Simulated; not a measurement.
## Geometry relaxation of CmC2 (part 1 of 2)

The run: geometry relaxation of CmC2 (I4/mmm, 3 atoms in the cell). Method and program: DFT PBE, scalar-relativistic, plane waves, PAW, spin-polarised.

The structure was built on a prototype by a generator; it need not be a known phase. Figures and captions count atoms from 1; the log counts them from 0 in places.

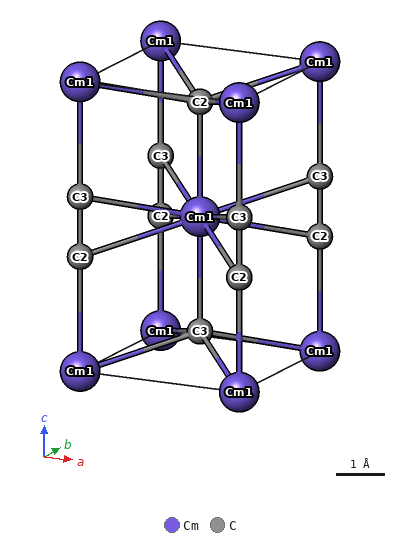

**Figure 1.** The structure as given in the input (ball-and-stick view of the cell 2 times as large as that of the calculation, set on its symmetry axes, seen at an oblique angle; atoms are numbered from 1 in the order of the input).

## Input
```yaml
crystal:
  lattice:
    - [-1.8756360816, 1.8756360816, 3.1503907316]
    - [1.8756360816, -1.8756360816, 3.1503907316]
    - [1.8756360816, 1.8756360816, -3.1503907316]
  atoms:
    - { symbol: Cm, position: [0.0, 0.0, 0.0], spin: 6.9 }
    - { symbol: C, position: [0.3963759384, 0.3963759384, 0.0] }
    - { symbol: C, position: [0.6036240616, 0.6036240616, 0.0] }
basis:
  ecutwfc: 420
kpoints:
  mp_grid: { grid: [16, 16, 16] }
hamiltonian:
  xc: pbe
scf:
  occupations: { method: gaussian, width: 0.1 }
output:
  forces: true
  stress: true
  eigenvalues: true
  populations: true
magnetization:
  spin_polarized: true
relax:
  adjacent_minimum: "off"
  f_tol: 0.005
  max_steps: 40
  cell: { stress_tol: 0.05, fix: [volume] }
```

Run on 2 threads of Arm Neoverse N1, 16 GiB of memory available, shared host.

Run as:
```bash
dft run input.yaml --threads 2 --pin off --max-ram 4096MiB --backend cpu --events-out ev --progress --plain --runs-dir out
```

## What the program printed
```
Cm: projections on atomic orbitals take those of the free atom [Xe 4f14 5d10] 5f7 6s2 6p6 6d1 7s2, of charge +0.00 (hamiltonian.pseudopotentials.projection_atoms); the dataset's partial waves leave at most 1.5e-4 of an orbital's norm unspanned inside its sphere
Engine: dft, aarch64-unknown-linux-gnu
Pseudopotentials: kind: paw
Pseudopotential: Cm, paw, valence charge 18, recommended cutoff 420 eV (normal), Cm.paw
Pseudopotential: C, paw, valence charge 4, recommended cutoff 420 eV (normal), C.paw
Functional definition: PBE
  parameter kappa = 0.804
  parameter beta = 0.06672455060314922
  exchange = pbe_x(kappa = kappa, mu = beta*pi^2/3)
  correlation = pbe_c(beta = beta)
Crystal: 3 atoms, lattice volume = 44.332 Å³
Basis set: ecut = 420 eV, 855 PW (Γ), exchange–correlation on 60×60×60 points (8 copies of the dense FFT grid, shifted against one another)
Bands: 21, of which v1, the nominal top of the filled ones, is band 13 counted from 1 (12 counted from 0)
Symmetry: 16 space group operations
Space group: I4/mmm (ITA 139), of the structure as read, at distance tolerance 3.5e-5 Å
Magnetic group: BNS 139.531 (UNI 1191), of the structure as read, at distance tolerance 3.5e-5 Å
k-points: 349 of 4096
Non-local potential: Cm, projectors of the file, l = 0: 3, l = 1: 2, l = 2: 2, l = 3: 3
Non-local potential: C, projectors of the file, l = 0: 2, l = 1: 2, l = 2: 1
PAW form: soft (Blöchl's): semilocal exchange-correlation on the pseudo side does not see the compensation charge
PAW one-centre angular grid: Cm, 590 points (default); XC on 64 Gauss nodes
PAW one-centre angular grid: C, 110 points (default); XC on 64 Gauss nodes
Initial density: superposition of atomic densities (chi_scale 0.1, normalization cell, long waves kept (reshape's long-wave potential 0.00 eV rms))
Starting moments: Σ|m| = 6.9 μB on 1 of 3 sites
Initial wavefunctions: pseudopotential atomic-orbital guess
Functional: x = pbe(κ = 0.804, μ = 0.2195149727645171), c = pbe(β = 0.06672455060314922)
SCF iter   1: F=—  HF=-16697.052974 eV  |F-HF|=—  |Δ(HF+E_count)|=         —  Δρ=3.85e-2 (↑3.83e-2 ↓3.85e-2)  dr2=2.50e0  dr2_m=8.87e-3  M=6.698 μB ∫|m|=6.816 μB  β_m=0.30  ethr=3.10e-3  ⟨swp⟩=5.0  Hψ=54632  notcnv=0
Mixer restart at iter 1: flushing history
preconditioner: auto → Kerker (q_TF=auto, 2.496 Å⁻¹)  [metal: Δε(μ)=0.005 eV  Ē_g=11.842 eV  σ=0.100 eV  W_gap=0.03  n_scr=14 (ndim 8)  ℏωp=27.3 eV  f_vac=0.000  D(μ)=1.09/eV (n_scr^D=10)]
spin=Collinear: Kerker preconditioning applied to the charge; magnetization (m = ρ↑ − ρ↓) channel mixes plain (no charge-response kernel on spin).
SCF iter   2: F=—  HF=-16696.682316 eV  |F-HF|=—  |Δ(HF+E_count)|=   3.71e-1  Δρ=2.78e-2 (↑2.75e-2 ↓2.78e-2)  dr2=1.25e0  dr2_m=4.66e-3  M=6.693 μB ∫|m|=6.817 μB  β_m=0.65  ethr=3.10e-3  ⟨swp⟩=2.0  Hψ=24076  notcnv=0  defer=519
SCF iter   3: F=—  HF=-16696.320429 eV  |F-HF|=—  |Δ(HF+E_count)|=   3.62e-1  Δρ=4.44e-3 (↑4.35e-3 ↓4.44e-3)  dr2=2.68e-2  dr2_m=8.48e-4  M=6.680 μB ∫|m|=6.822 μB  β_m=0.82  ethr=3.10e-3  ⟨swp⟩=2.0  Hψ=25582  notcnv=0  defer=1067
SCF iter   4: F=—  HF=-16696.322209 eV  |F-HF|=—  |Δ(HF+E_count)|=   1.78e-3  Δρ=1.40e-3 (↑1.22e-3 ↓1.40e-3)  dr2=3.86e-3  dr2_m=6.90e-5  M=6.676 μB ∫|m|=6.823 μB  β_m=0.90  ethr=1.03e-4  ⟨swp⟩=2.3  Hψ=28368  notcnv=0  defer=1039
SCF iter   5: F=—  HF=-16696.321946 eV  |F-HF|=—  |Δ(HF+E_count)|=   2.62e-4  Δρ=4.52e-4 (↑4.52e-4 ↓3.23e-4)  dr2=2.26e-4  dr2_m=1.29e-5  M=6.678 μB ∫|m|=6.826 μB  β_m=0.89  ethr=1.48e-5  ⟨swp⟩=2.0  Hψ=23156  notcnv=0  defer=1042
SCF iter   6: F=—  HF=-16696.321967 eV  |F-HF|=—  |Δ(HF+E_count)|=   2.06e-5  Δρ=2.93e-4 (↑2.93e-4 ↓1.83e-4)  dr2=7.02e-5  dr2_m=2.31e-6  M=6.678 μB ∫|m|=6.827 μB  β_m=0.85  ethr=8.68e-7  ⟨swp⟩=2.0  Hψ=23628  notcnv=0  defer=1046
SCF iter   7: F=—  HF=-16696.322005 eV  |F-HF|=—  |Δ(HF+E_count)|=   3.75e-5  Δρ=1.19e-4 (↑9.66e-5 ↓1.19e-4)  dr2=1.86e-5  dr2_m=1.88e-7  M=6.679 μB ∫|m|=6.829 μB  β_m=0.93  ethr=2.70e-7  ⟨swp⟩=2.4  Hψ=21256  notcnv=0  defer=1046
SCF iter   8: F=—  HF=-16696.322016 eV  |F-HF|=—  |Δ(HF+E_count)|=   1.18e-5  Δρ=2.37e-5 (↑2.00e-5 ↓2.37e-5)  dr2=5.15e-7  dr2_m=1.09e-7  M=6.680 μB ∫|m|=6.830 μB  β_m=0.96  ethr=7.14e-8  ⟨swp⟩=2.0  Hψ=23769  notcnv=0  defer=1044
SCF iter   9: F=—  HF=-16696.322017 eV  |F-HF|=—  |Δ(HF+E_count)|=   2.45e-7  Δρ=5.23e-6 (↑3.90e-6 ↓5.23e-6)  dr2=3.17e-8  dr2_m=2.44e-9  M=6.680 μB ∫|m|=6.830 μB  β_m=0.98  ethr=1.98e-9  ⟨swp⟩=2.4  Hψ=21646  notcnv=0  defer=1044
SCF iter  10: F=-16696.322017 eV  HF=-16696.322017 eV  |F-HF|=2.40e-10  |Δ(HF+E_count)|=   1.49e-8  Δρ=1.20e-6 (↑7.32e-7 ↓1.20e-6)  dr2=1.30e-9  dr2_m=5.26e-11  M=6.680 μB ∫|m|=6.830 μB  ethr=1.22e-10  ⟨swp⟩=5.7  Hψ=59423  notcnv=0
the search or the solves at the SCF's close seem to have found levels that the self-consistency loop had missed (the run counts 2). By its estimate they hold under 1e-12 electrons; where the run keeps them, the occupations were computed again with them
SCF 1 converged in 10 iterations: F = -16696.322017 eV  dr2 = 1.30e-9
  greatest PAW one-centre occupation: 0.994 electrons in one spin orbital (limit 2), on the Cm atom at site 0 (counted from 0), in its partial waves of l = 0
relax step   1: F+E_penalty+E_count = -16696.32201663 eV  Δ(F+E_penalty+E_count) = +0.000e0 eV  max|allowed force component| = 9.212e-2 eV/Å  Δτ_max = 0.0000 Å  P = -0.472 GPa  Ω = 44.332 Å³  fix = [volume]  reactions: volume -0.472 GPa  (10 SCF iters, dr2 threshold 1.00e-7 eV, accepted)
Initial density: handed on by an earlier stage of this run
Starting moments: Σ|m| = 6.9 μB on 1 of 3 sites; this step starts from the density that it was given
Initial wavefunctions: those handed on with the density
iter 1 solved again at ethr=7.19e-8 eV; its pass at ethr=3.10e-3 eV (dr2=1.87e-5 eV) is discarded
SCF iter   1: F=—  HF=-16696.322097 eV  |F-HF|=—  |Δ(HF+E_count)|=         —  Δρ=1.65e-4 (↑1.46e-4 ↓1.65e-4)  dr2=2.44e-5  dr2_m=3.02e-6  M=6.680 μB ∫|m|=6.829 μB  β_m=0.65  ethr=7.19e-8  ⟨swp⟩=2.4  Hψ=75880  notcnv=0
preconditioner: auto → Kerker (q_TF=auto, 2.496 Å⁻¹)  [metal: Δε(μ)=0.003 eV  Ē_g=11.582 eV  σ=0.100 eV  W_gap=0.02  n_scr=14 (ndim 8)  ℏωp=27.3 eV  f_vac=0.000  D(μ)=1.16/eV (n_scr^D=10)]
spin=Collinear: Kerker preconditioning applied to the charge; magnetization (m = ρ↑ − ρ↓) channel mixes plain (no charge-response kernel on spin).
SCF iter   2: F=—  HF=-16696.322092 eV  |F-HF|=—  |Δ(HF+E_count)|=   4.81e-6  Δρ=6.62e-5 (↑5.49e-5 ↓6.62e-5)  dr2=3.06e-6  dr2_m=5.49e-7  M=6.680 μB ∫|m|=6.829 μB  β_m=0.64  ethr=7.19e-8  ⟨swp⟩=2.0  Hψ=20144  notcnv=0
SCF iter   3: F=—  HF=-16696.322092 eV  |F-HF|=—  |Δ(HF+E_count)|=   5.60e-7  Δρ=1.65e-5 (↑1.24e-5 ↓1.65e-5)  dr2=3.29e-7  dr2_m=2.61e-8  M=6.680 μB ∫|m|=6.829 μB  β_m=0.82  ethr=1.18e-8  ⟨swp⟩=2.5  Hψ=22870  notcnv=0
SCF iter   4: F=-16696.322092 eV  HF=-16696.322092 eV  |F-HF|=7.07e-8  |Δ(HF+E_count)|=   3.71e-8  Δρ=6.13e-6 (↑5.97e-6 ↓6.13e-6)  dr2=8.43e-8  dr2_m=2.71e-10  M=6.680 μB ∫|m|=6.829 μB  ethr=1.15e-9  ⟨swp⟩=2.6  Hψ=51605  notcnv=0
SCF 2 converged in 4 iterations: F = -16696.322092 eV  dr2 = 8.43e-8
relax step   2: F+E_penalty+E_count = -16696.32209165 eV  Δ(F+E_penalty+E_count) = -7.502e-5 eV  max|allowed force component| = 3.383e-2 eV/Å  Δτ_max = 0.0001 Å  P = -0.344 GPa  Ω = 44.332 Å³  energy of the carried Pulay correction = +2.264e-15 eV  fix = [volume]  reactions: volume -0.344 GPa  (4 SCF iters, dr2 threshold 3.00e-7 eV, accepted)
iter 1 solved again at ethr=2.95e-8 eV; its pass at ethr=3.10e-3 eV (dr2=7.67e-6 eV) is discarded
SCF iter   1: F=—  HF=-16696.322109 eV  |F-HF|=—  |Δ(HF+E_count)|=         —  Δρ=7.67e-5 (↑7.15e-5 ↓7.67e-5)  dr2=8.12e-6  dr2_m=4.57e-7  M=6.681 μB ∫|m|=6.830 μB  β_m=0.65  ethr=2.95e-8  ⟨swp⟩=2.4  Hψ=74443  notcnv=0
preconditioner: auto → Kerker (q_TF=auto, 2.496 Å⁻¹)  [metal: Δε(μ)=0.009 eV  Ē_g=11.583 eV  σ=0.100 eV  W_gap=0.05  n_scr=14 (ndim 8)  ℏωp=27.3 eV  f_vac=0.000  D(μ)=1.16/eV (n_scr^D=10)]
spin=Collinear: Kerker preconditioning applied to the charge; magnetization (m = ρ↑ − ρ↓) channel mixes plain (no charge-response kernel on spin).
SCF iter   2: F=—  HF=-16696.322107 eV  |F-HF|=—  |Δ(HF+E_count)|=   2.06e-6  Δρ=2.85e-5 (↑2.41e-5 ↓2.85e-5)  dr2=1.01e-6  dr2_m=6.73e-8  M=6.681 μB ∫|m|=6.830 μB  β_m=0.63  ethr=2.95e-8  ⟨swp⟩=2.0  Hψ=19696  notcnv=0
SCF iter   3: F=—  HF=-16696.322107 eV  |F-HF|=—  |Δ(HF+E_count)|=   2.80e-7  Δρ=7.57e-6 (↑5.16e-6 ↓7.57e-6)  dr2=8.16e-8  dr2_m=4.39e-9  M=6.681 μB ∫|m|=6.830 μB  β_m=0.81  ethr=3.88e-9  ⟨swp⟩=2.0  Hψ=21141  notcnv=0
SCF iter   4: F=-16696.322107 eV  HF=-16696.322107 eV  |F-HF|=6.73e-9  |Δ(HF+E_count)|=   4.50e-9  Δρ=3.17e-6 (↑1.34e-6 ↓3.17e-6)  dr2=1.03e-8  dr2_m=7.07e-10  M=6.681 μB ∫|m|=6.830 μB  ethr=2.75e-10  ⟨swp⟩=2.6  Hψ=51940  notcnv=0
SCF 3 converged in 4 iterations: F = -16696.322107 eV  dr2 = 1.03e-8
relax step   3: F+E_penalty+E_count = -16696.32210704 eV  Δ(F+E_penalty+E_count) = -1.539e-5 eV  max|allowed force component| = 1.566e-3 eV/Å  Δτ_max = 0.0004 Å  P = -0.313 GPa  Ω = 44.332 Å³  energy of the carried Pulay correction = +3.996e-16 eV  fix = [volume]  reactions: volume -0.313 GPa  (4 SCF iters, dr2 threshold 7.15e-8 eV, accepted)
Initial wavefunctions: pseudopotential atomic-orbital guess (no wavefunctions were taken with the density)
iter 1 solved again at ethr=8.60e-8 eV; its pass at ethr=3.10e-3 eV (dr2=2.24e-5 eV) is discarded
SCF iter   1: F=—  HF=-16696.322110 eV  |F-HF|=—  |Δ(HF+E_count)|=         —  Δρ=2.54e-6 (↑1.73e-6 ↓2.54e-6)  dr2=4.35e-9  dr2_m=7.28e-10  M=6.681 μB ∫|m|=6.830 μB  β_m=0.65  ethr=8.60e-8  ⟨swp⟩=4.0  Hψ=104259  notcnv=0
eigensolver tolerance schedule: the retry pair's looser diagonalisation over-reported the residual by 5134.66 of it (diagonalisation noise at 0.17 of the residual, at the tolerance the schedule requests for it); recorded, not acted on — ethr = c·dr2/N_el stays at c = 1.0e-1
preconditioner: auto → Kerker (q_TF=auto, 2.496 Å⁻¹)  [metal: Δε(μ)=0.009 eV  Ē_g=11.582 eV  σ=0.100 eV  W_gap=0.05  n_scr=14 (ndim 8)  ℏωp=27.3 eV  f_vac=0.000  D(μ)=1.16/eV (n_scr^D=10)]
spin=Collinear: Kerker preconditioning applied to the charge; magnetization (m = ρ↑ − ρ↓) channel mixes plain (no charge-response kernel on spin).
SCF iter   2: F=—  HF=-16696.322110 eV  |F-HF|=—  |Δ(HF+E_count)|=   1.30e-8  Δρ=1.41e-6 (↑9.37e-7 ↓1.41e-6)  dr2=2.37e-9  dr2_m=1.98e-10  M=6.681 μB ∫|m|=6.830 μB  β_m=0.65  ethr=1.67e-11  ⟨swp⟩=3.1  Hψ=29513  notcnv=0
SCF iter   3: F=—  HF=-16696.322110 eV  |F-HF|=—  |Δ(HF+E_count)|=  1.09e-10  Δρ=3.78e-7 (↑3.78e-7 ↓2.88e-7)  dr2=2.03e-10  dr2_m=9.85e-12  M=6.681 μB ∫|m|=6.830 μB  β_m=0.68  ethr=9.10e-12  ⟨swp⟩=2.4  Hψ=22887  notcnv=0
SCF iter   4: F=—  HF=-16696.322110 eV  |F-HF|=—  |Δ(HF+E_count)|=  2.55e-11  Δρ=2.14e-7 (↑1.50e-7 ↓2.14e-7)  dr2=4.04e-11  dr2_m=3.18e-12  M=6.681 μB ∫|m|=6.830 μB  β_m=0.84  ethr=1.00e-12  ⟨swp⟩=2.1  Hψ=21454  notcnv=0
SCF iter   5: F=—  HF=-16696.322110 eV  |F-HF|=—  |Δ(HF+E_count)|=  3.64e-11  Δρ=8.24e-8 (↑6.47e-8 ↓8.24e-8)  dr2=1.02e-11  dr2_m=7.10e-14  M=6.681 μB ∫|m|=6.830 μB  β_m=0.88  ethr=1.00e-12  ⟨swp⟩=1.0  Hψ=14658  notcnv=0
SCF iter   6: F=-16696.322110 eV  HF=-16696.322110 eV  |F-HF|=1.09e-11  |Δ(HF+E_count)|=  1.46e-11  Δρ=3.77e-8 (↑3.77e-8 ↓2.97e-8)  dr2=5.56e-13  dr2_m=3.20e-13  M=6.681 μB ∫|m|=6.830 μB  ethr=1.00e-12  ⟨swp⟩=4.2  Hψ=57372  notcnv=0
SCF 4 converged in 6 iterations: F = -16696.322110 eV  dr2 = 5.56e-13
relax step   4: F+E_penalty+E_count = -16696.32210977 eV  Δ(F+E_penalty+E_count) = -2.732e-6 eV  max|allowed force component| = 1.578e-3 eV/Å  Δτ_max = 0.0000 Å  P = -0.313 GPa  Ω = 44.332 Å³  fix = [volume]  reactions: volume -0.313 GPa  stress off target by 1.12e-2 GPa on what of the cell is left free  SCF on the basis re-selected at this cell (its energy is not comparable with the rows above)  (6 SCF iters)
```

Timing: the PBE fixed-volume relaxation behind this (3 atoms in its input) took 2.1 min of wall time on 2 threads of Arm Neoverse N1. The machine was shared, so the time is rough. The program was a development build.
